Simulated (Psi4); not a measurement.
**Geometry relaxation, with input and output: C3HF3 (part 1 of 3)**

The run: geometry relaxation of C3HF3, SMILES C#CC(F)(F)F. Method and program: HF-3c/MINIX, RHF (Psi4 1.11).

The run did not end well. The atoms were displaced at random from an optimised geometry.

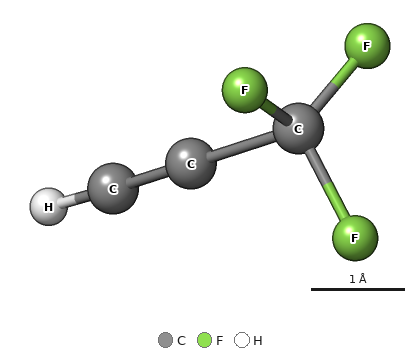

Fig. 1: The starting structure (ball-and-stick view, seen at a tilt). Bond lengths as drawn: C–C 1.25 to 1.53 Å, C–F 1.27 to 1.37 Å and C–H 1.01 Å.

Input (calc.in)
```
memory 1600 mb

molecule mol {
  0 1
  C      1.289257    -1.273600     0.083771
  C      0.414308    -0.392701    -0.018923
  C     -0.701602     0.656052     0.054852
  F     -1.820170     0.002037    -0.391510
  F     -0.379583     1.552844    -0.874695
  F     -0.799447     1.180667     1.210967
  H      2.019311    -1.972008     0.170491
}

set globals {
  reference rks
  geom_maxiter 60
}

optimize('hf-3c')
print_variables()
```

Machine: 1 thread of Intel Xeon (Emerald Rapids), 12 GiB of memory available, shared host.

Launched with:
```bash
psi4 -i calc.in -o calc.out -n 1
```

Log
```
Psi4 1.11 release

gradient() will perform analytic gradient computation.

   => Loading Basis Set <=

    Name: MINIX
    Role: ORBITAL
    Keyword: BASIS

   => HF3C: Empirical Dispersion <=

        s6 =       1.000000
        s8 =       0.877700
        a1 =       0.417100
        a2 =       2.914900

         ---------------------------------------------------------
                                   SCF
                              RKS Reference
                        1 Threads,   1525 MiB Core
         ---------------------------------------------------------

  ==> Geometry <==

    Molecular point group: c1
    Full point group: C1

    Geometry (in Angstrom), charge = 0, multiplicity = 1:

       Center              X                  Y                   Z               Mass
    ------------   -----------------  -----------------  -----------------  -----------------
         C            1.745852287705    -1.676359516669     0.077826603561    12.000000000000
         C            0.870903287705    -0.795460516669    -0.024867396439    12.000000000000
         C           -0.245006712295     0.253292483331     0.048907603561    12.000000000000
         F           -1.363574712295    -0.400722516669    -0.397454396439    18.998403162730
         F            0.077012287705     1.150084483331    -0.880639396439    18.998403162730
         F           -0.342851712295     0.777907483331     1.205022603561    18.998403162730
         H            2.475906287705    -2.374767516669     0.164546603561     1.007825032230

  Running in c1 symmetry.

  Rotational constants: A =      0.18499  B =      0.09599  C =      0.09389 [cm^-1]
  Rotational constants: A =   5545.79893  B =   2877.66188  C =   2814.69508 [MHz]
  Nuclear repulsion =  229.148200456424604

  Charge       = 0
  Multiplicity = 1
  Electrons    = 46
  Nalpha       = 23
  Nbeta        = 23

  ==> Algorithm <==

  SCF Algorithm Type is DF.
  DIIS enabled.
  MOM disabled.
  Fractional occupation disabled.
  Guess Type is SAD.
  Energy threshold   = 1.00e-08
  Density threshold  = 1.00e-08
  Integral threshold = 1.00e-12

  ==> Primary Basis <==

  Basis Set: MINIX
    Blend: MINIX
    Number of shells: 19
    Number of basis functions: 31
    Number of Cartesian functions: 31
    Spherical Harmonics?: true
    Max angular momentum: 1

   => Loading Basis Set <=

    Name: (MINIX AUX)
    Role: JKFIT
    Keyword: DF_BASIS_SCF

  ==> Integral Setup <==

  DFHelper Memory: AOs need 0.005 GiB; user supplied 1.118 GiB.
  SCF_SUBTYPE=INCORE selected. In-core MEM_DF algorithm will be used.
  Using in-core AOs.

  ==> MemDFJK: Density-Fitted J/K Matrices <==

    J tasked:                   Yes
    K tasked:                   Yes
    wK tasked:                   No
    Memory [MiB]:              1144
    Algorithm:                 Core
    Schwarz Cutoff:           1E-12
    Mask sparsity (%):       2.0812
    Fitting Condition:        1E-10

   => Auxiliary Basis Set <=

  Basis Set: (MINIX AUX)
    Blend: DEF2-UNIVERSAL-JKFIT
    Number of shells: 156
    Number of basis functions: 474
    Number of Cartesian functions: 566
    Spherical Harmonics?: true
    Max angular momentum: 4

  Minimum eigenvalue in the overlap matrix is 1.4407793962E-01.
  Reciprocal condition number of the overlap matrix is 6.9776581100E-02.
    Using symmetric orthogonalization.

  ==> Pre-Iterations <==

  SCF Guess: Superposition of Atomic Densities via on-the-fly atomic UHF (no occupation information).

   -------------------------
    Irrep   Nso     Nmo
   -------------------------
     A         31      31
   -------------------------
    Total      31      31
   -------------------------

  ==> Iterations <==

                           Total Energy        Delta E     RMS |[F,P]|

   @DF-RKS iter SAD:  -407.99863445219233   -4.07999e+02   0.00000e+00
   @DF-RKS iter   1:  -409.65112140588303   -1.65249e+00   1.61009e-02 DIIS/ADIIS
   @DF-RKS iter   2:  -409.80905900125708   -1.57938e-01   4.81872e-03 DIIS/ADIIS
   @DF-RKS iter   3:  -409.82101367787328   -1.19547e-02   1.86366e-03 DIIS/ADIIS
   @DF-RKS iter   4:  -409.82291819054421   -1.90451e-03   5.96710e-04 DIIS/ADIIS
   @DF-RKS iter   5:  -409.82327750386889   -3.59313e-04   5.63907e-05 DIIS
   @DF-RKS iter   6:  -409.82328107070680   -3.56684e-06   9.72540e-06 DIIS
   @DF-RKS iter   7:  -409.82328122624233   -1.55536e-07   3.77453e-06 DIIS
   @DF-RKS iter   8:  -409.82328127658593   -5.03436e-08   1.79666e-06 DIIS
   @DF-RKS iter   9:  -409.82328129164296   -1.50570e-08   4.89341e-07 DIIS
   @DF-RKS iter  10:  -409.82328129251914   -8.76184e-10   1.06292e-07 DIIS
   @DF-RKS iter  11:  -409.82328129254239   -2.32490e-11   1.90655e-08 DIIS
   @DF-RKS iter  12:  -409.82328129254290   -5.11591e-13   3.42541e-09 DIIS
  Energy and wave function converged.

  ==> Post-Iterations <==

    Orbital Energies [Eh]
    ---------------------

    Doubly Occupied:

       1A    -26.127882     2A    -26.069577     3A    -26.060268
       4A    -11.578692     5A    -11.218781     6A    -11.216340
       7A     -1.764655     8A     -1.660297     9A     -1.619090
      10A     -1.078669    11A     -0.978002    12A     -0.865394
      13A     -0.818024    14A     -0.815345    15A     -0.753749
      16A     -0.692616    17A     -0.675887    18A     -0.639607
      19A     -0.636783    20A     -0.613852    21A     -0.568526
      22A     -0.441649    23A     -0.440634

    Virtual:

      24A      0.212709    25A      0.216609    26A      0.400849
      27A      0.441066    28A      0.491726    29A      0.563612
      30A      0.681083    31A      1.365069

    Final Occupation by Irrep:
              A
    DOCC [    23 ]
    NA   [    23 ]
    NB   [    23 ]

  @DF-RKS Final Energy:  -409.82328129254290

   => Energetics <=

    Nuclear Repulsion Energy =            229.1482004564246040
    One-Electron Energy =               -1023.0023976382207138
    Two-Electron Energy =                 384.1668814274574970
    Total Energy =                       -409.8232812925429016

Computation Completed

Properties will be evaluated at   0.000000,   0.000000,   0.000000 [a0]

Properties computed using the SCF density matrix

 Multipole Moments:

 ------------------------------------------------------------------------------------
     Multipole            Electronic (a.u.)      Nuclear  (a.u.)        Total (a.u.)
 ------------------------------------------------------------------------------------

 L = 1.  Multiply by 2.5417464519 to convert [e a0] to [Debye]
 Dipole X            :         -3.3361446            3.8582014            0.5220568
 Dipole Y            :          3.2295611           -3.6670282           -0.4374671
 Dipole Z            :         -0.0159035            0.2231894            0.2072860
 Magnitude           :                                                    0.7119608

 ------------------------------------------------------------------------------------

	total time  =          2 seconds =       0.03 minutes

         ------------------------------------------------------------
                                   SCF GRAD
         ------------------------------------------------------------

  ==> Geometry <==

    Molecular point group: c1
    Full point group: C1

    Geometry (in Angstrom), charge = 0, multiplicity = 1:

       Center              X                  Y                   Z               Mass
    ------------   -----------------  -----------------  -----------------  -----------------
         C            1.745852287705    -1.676359516669     0.077826603561    12.000000000000
         C            0.870903287705    -0.795460516669    -0.024867396439    12.000000000000
         C           -0.245006712295     0.253292483331     0.048907603561    12.000000000000
         F           -1.363574712295    -0.400722516669    -0.397454396439    18.998403162730
         F            0.077012287705     1.150084483331    -0.880639396439    18.998403162730
         F           -0.342851712295     0.777907483331     1.205022603561    18.998403162730
         H            2.475906287705    -2.374767516669     0.164546603561     1.007825032230

  Nuclear repulsion =  229.148200456424604

  ==> Basis Set <==

  Basis Set: MINIX
    Blend: MINIX
    Number of shells: 19
    Number of basis functions: 31
    Number of Cartesian functions: 31
    Spherical Harmonics?: true
    Max angular momentum: 1

  ==> DFJKGrad: Density-Fitted SCF Gradients <==

    Gradient:                    1
    J tasked:                  Yes
    K tasked:                  Yes
    wK tasked:                  No
    Integrals threads:           1
    Memory [MiB]:             1144
    Schwarz Cutoff:          1E-12
    Fitting Condition:       1E-10

   => Auxiliary Basis Set <=

  Basis Set: (MINIX AUX)
    Blend: DEF2-UNIVERSAL-JKFIT
    Number of shells: 156
    Number of basis functions: 474
    Number of Cartesian functions: 566
    Spherical Harmonics?: true
    Max angular momentum: 4

  -Total Gradient:
     Atom            X                  Y                   Z
    ------   -----------------  -----------------  -----------------
       1        0.161475596782    -0.163818781577     0.020875632953
       2       -0.119332681946     0.124225738097    -0.036314982552
       3       -0.030896245767     0.077899294079     0.088245822814
       4        0.007429400827    -0.019236249728    -0.018403804761
       5        0.008620408178    -0.035188874211     0.010337909009
       6        0.021997409620    -0.032280097409    -0.061402162315
       7       -0.049293887694     0.048398970747    -0.003338415147

	total time  =          0 seconds =       0.00 minutes

    			-----------------------------------------

    			 OPTKING 3.0: for geometry optimizations

    			        with contributions from

    			-----------------------------------------

	                            ===> Fragment 1 <==

	 Z (Atomic Numbers)          Masses                          Geom
	       6.000000            12.000000          3.29918268 -3.16786037  0.14707097
	       6.000000            12.000000          1.64576870 -1.50320252 -0.04699257
	       6.000000            12.000000         -0.46299559  0.47865342  0.09242198
	       9.000000            18.998403         -2.57678276 -0.75725581 -0.75107996
	       9.000000            18.998403          0.14553213  2.17334469 -1.66416727
	       9.000000            18.998403         -0.64789584  1.47003209  2.27716270
	       1.000000             1.007825          4.67878480 -4.48766022  0.31094802

	 - Coordinate -           - BOHR/RAD -       - ANG/DEG -
	 R(1,2)           =         2.354257           1.245819
	 R(1,7)           =         1.916254           1.014038
	 R(2,3)           =         2.897253           1.533160
	 R(3,4)           =         2.589800           1.370463
	 R(3,5)           =         2.515530           1.331161
	 R(3,6)           =         2.406265           1.273341
	 B(1,2,3)         =         3.006484         172.258861
	 L(2,1,7)         =         3.115956         178.531121
	 l(2,1,7)         =         3.141593         180.000000
	 B(2,3,4)         =         1.825495         104.593173
	 B(2,3,5)         =         1.824677         104.546267
	 B(2,3,6)         =         1.962155         112.423209
	 B(4,3,5)         =         1.866600         106.948292
	 B(4,3,6)         =         2.014862         115.443090
	 B(5,3,6)         =         1.955236         112.026777
	 D(1,2,3,4)       =        -1.670506         -95.712942
	 D(1,2,3,5)       =         2.653429         152.030276
	 D(1,2,3,6)       =         0.528479          30.279610
Next Geometry in Ang
	Fragment 1 (Ang)

	    C   1.7325361762  -1.6608551656   0.0935661924
	    C   0.9186993609  -0.8509388930   0.0004123095
	    C  -0.2032550617   0.2163540827   0.0058811356
	    F  -1.3874452958  -0.3437853251  -0.3671085695
	    F   0.0255059761   1.2082862866  -0.8875109105
	    F  -0.3812380624   0.7756453250   1.1873359305
	    H   2.5134379208  -2.4107319274   0.1607661368

    Structure for next step:
    Molecular point group: c1
    Full point group: C1

    Geometry (in Angstrom), charge = 0, multiplicity = 1:

    C            1.745394434826    -1.673464170302     0.092693244114
    C            0.931557619542    -0.863547897687    -0.000460638843
    C           -0.190396803078     0.203745077961     0.005008187344
    F           -1.374587037125    -0.356394329775    -0.367981517760
    F            0.038364234742     1.195677281925    -0.888383858775
    F           -0.368379803773     0.763036320295     1.186462982221
    H            2.526296179478    -2.423340932084     0.159893188482

gradient() will perform analytic gradient computation.

  ==> Geometry <==

    Molecular point group: c1
    Full point group: C1

    Geometry (in Angstrom), charge = 0, multiplicity = 1:

       Center              X                  Y                   Z               Mass
    ------------   -----------------  -----------------  -----------------  -----------------
         C            1.745394434826    -1.673464170302     0.092693244114    12.000000000000
         C            0.931557619542    -0.863547897687    -0.000460638843    12.000000000000
         C           -0.190396803078     0.203745077961     0.005008187344    12.000000000000
         F           -1.374587037125    -0.356394329775    -0.367981517760    18.998403162730
         F            0.038364234742     1.195677281925    -0.888383858775    18.998403162730
         F           -0.368379803773     0.763036320295     1.186462982221    18.998403162730
         H            2.526296179478    -2.423340932084     0.159893188482     1.007825032230

  Running in c1 symmetry.

  Rotational constants: A =      0.19001  B =      0.09269  C =      0.09253 [cm^-1]
  Rotational constants: A =   5696.50518  B =   2778.81098  C =   2773.94113 [MHz]
  Nuclear repulsion =  228.202347346725190

  Charge       = 0
  Multiplicity = 1
  Electrons    = 46
  Nalpha       = 23
  Nbeta        = 23

  ==> Algorithm <==

  SCF Algorithm Type is DF.
  DIIS enabled.
  MOM disabled.
  Fractional occupation disabled.
  Guess Type is READ.
  Energy threshold   = 1.00e-08
  Density threshold  = 1.00e-08
  Integral threshold = 1.00e-12

   => Loading Basis Set <=

    Name: MINIX
    Role: ORBITAL
    Keyword: BASIS

  Reading orbitals from file scr/output.180.npy, no projection.

   => Auxiliary Basis Set <=

  Basis Set: (MINIX AUX)
    Blend: DEF2-UNIVERSAL-JKFIT
    Number of shells: 156
    Number of basis functions: 474
    Number of Cartesian functions: 566
    Spherical Harmonics?: true
    Max angular momentum: 4

  Minimum eigenvalue in the overlap matrix is 1.0866582885E-01.
  Reciprocal condition number of the overlap matrix is 5.2399023356E-02.
    Using symmetric orthogonalization.

  ==> Pre-Iterations <==

  SCF Guess: Orbitals guess was supplied from a previous computation.

   -------------------------------------------------------
    Irrep   Nso     Nmo     Nalpha   Nbeta   Ndocc  Nsocc
   -------------------------------------------------------
     A         31      31      23      23      23       0
   -------------------------------------------------------
    Total      31      31      23      23      23       0
   -------------------------------------------------------

  ==> Iterations <==

                           Total Energy        Delta E     RMS |[F,P]|

   @DF-RKS iter   0:  -409.87525255799773   -4.09875e+02   1.39183e-02
   @DF-RKS iter   1:  -409.84595880000279    2.92938e-02   1.89039e-03 DIIS/ADIIS
   @DF-RKS iter   2:  -409.84921170839328   -3.25291e-03   8.88872e-04 DIIS/ADIIS
   @DF-RKS iter   3:  -409.84977696488551   -5.65256e-04   4.69882e-04 DIIS/ADIIS
   @DF-RKS iter   4:  -409.84998964791617   -2.12683e-04   1.06847e-04 DIIS/ADIIS
   @DF-RKS iter   5:  -409.85000711684302   -1.74689e-05   1.17617e-05 DIIS
[... cut ...]
       1        0.008014630079    -0.001426237513     0.006998462559
       2       -0.005300167205     0.002036287852    -0.011286510421
       3       -0.000698114031     0.000491334310     0.016170435931
       4       -0.002599634493    -0.000781566258    -0.005818593361
       5        0.001965584566    -0.003474584598    -0.001649902883
       6        0.002878386998     0.000419333209    -0.002439377450
       7       -0.004260685916     0.002735432997    -0.001974514374

	total time  =          0 seconds =       0.00 minutes

    			-----------------------------------------

    			 OPTKING 3.0: for geometry optimizations

    			        with contributions from

    			-----------------------------------------

	                            ===> Fragment 1 <==
```

The Psi4 run behind this (7 atoms in its input) lasted 33 s of wall time on one thread of Intel Xeon Platinum 8559C (Emerald Rapids). The machine was shared with other jobs, which can slow a run.
